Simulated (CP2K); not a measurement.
# Core excitations of methylsilane at the C K edge

Methylsilane (CH₆Si) as a free molecule: its C 1s excitations, computed by linear-response time-dependent DFT in CP2K (PBE with 45 % exact exchange, aug-pc-1 basis) at a relaxed geometry; the core level is corrected by the GW2X method. Each line is drawn as a Gaussian of 0.6 eV full width. The dashed line marks the ionisation threshold.

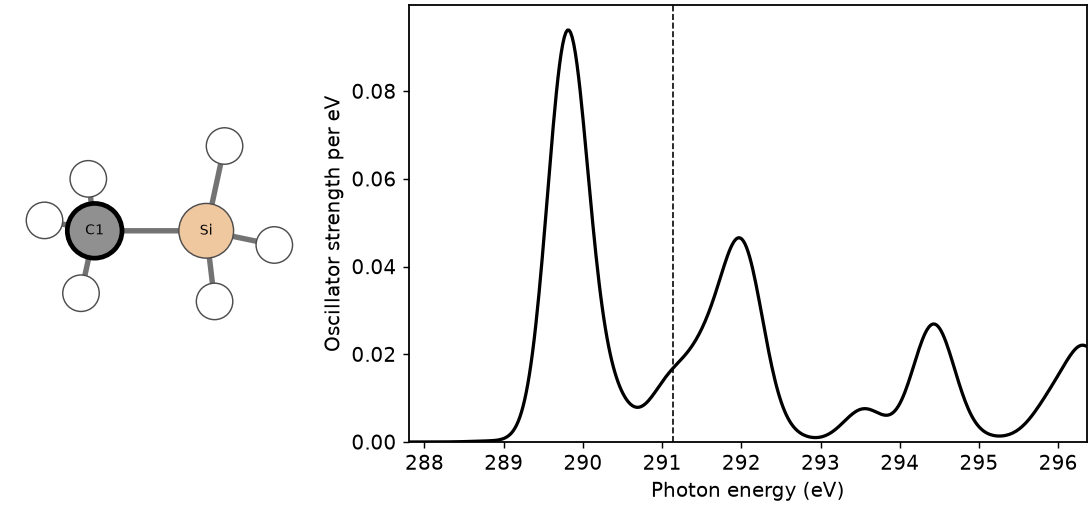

The first maximum lies at 289.8 eV, 1.3 eV below the threshold at 291.1 eV. Against measured spectra such C 1s lines come out up to 2.5 eV too high, by how much varies from molecule to molecule. Vibrations aren't included. Lines above the threshold stand for a continuum and depend on the basis set.

The run (CP2K, core-level spectrum, PBEh(45%), all-electron, CH6Si, 8 atoms, basis aug-pc-1) took 11 s on 2 threads of Arm Neoverse V1, shared host.
